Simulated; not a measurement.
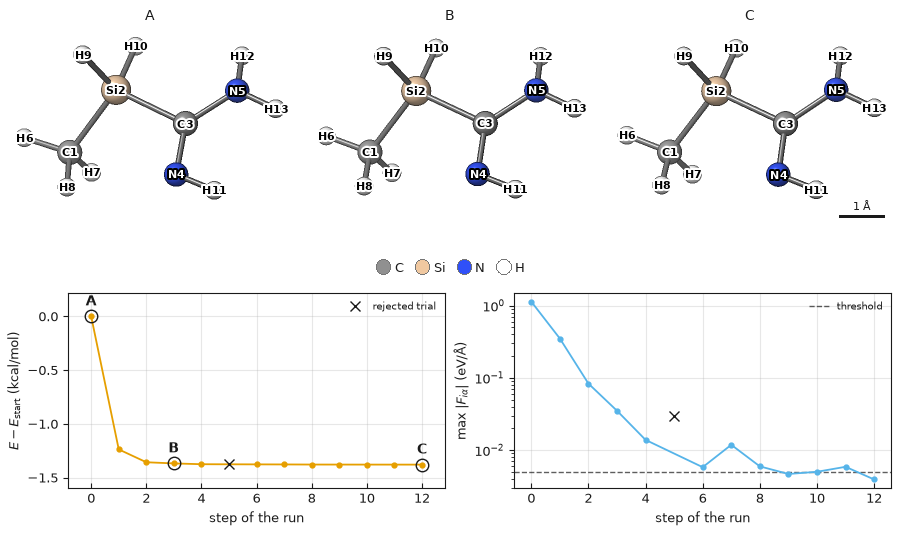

Frames of a relaxation of C2H8N2Si, marked on the history of the run. A ball-and-stick model, seen at a tilt.

The start comes from PBE-D4/def2-SVP.

The calculation used RKS PBE0-D4/def2-TZVP. Set-up: force threshold 0.005 eV/Å; at most 150 steps.

Q: Describe the path.

A: The atom that moves furthest after the best rigid fit is H8 (0.13 Å). By element the largest moves are H 0.13 Å, N 0.05 Å, Si 0.03 Å, C 0.01 Å. Some distances before and after: C1–Si2 1.879 → 1.858 Å, Si2–H10 1.513 → 1.495 Å, Si2–C3 1.919 → 1.901 Å, C3–N4 1.295 → 1.278 Å. After 11 accepted moves (12 points after the start) the energy has fallen by 1.38 kcal/mol. The largest force component goes from 1.1 to 0.0039 eV/Å. The line search rejected the trial step at point 5 of the run, counted from 0. From step 0 to 3: H8 moves most (0.07 Å), energy −1.37 kcal/mol. From step 3 to 12: H8 moves most (0.06 Å), energy −0.01 kcal/mol.

| step | E − E(0), kcal/mol | largest force component, eV/Å | note |
| --- | --- | --- | --- |
| 0 | 0.00 | 1.1376 |  |
| 1 | -1.24 | 0.3510 |  |
| 2 | -1.36 | 0.0835 |  |
| 3 | -1.37 | 0.0351 |  |
| 4 | -1.37 | 0.0139 |  |
| 5 | -1.37 | 0.0293 | rejected |
| 6 | -1.38 | 0.0058 |  |
| 7 | -1.38 | 0.0119 |  |
| 8 | -1.38 | 0.0060 |  |
| 9 | -1.38 | 0.0047 |  |
| 10 | -1.38 | 0.0050 |  |
| 11 | -1.38 | 0.0059 |  |
| 12 | -1.38 | 0.0039 |  |

Cost: the PBE0-D4/def2-TZVP relaxation behind this (13 atoms in its input) took 44 s of wall time on 4 threads of Arm Neoverse V1. Launch command: `dft run in.yaml --threads 4 --pin off --events-out ev --progress --plain --max-ram 10444MiB`. The host was shared, so the time is rough. The program was a development build.
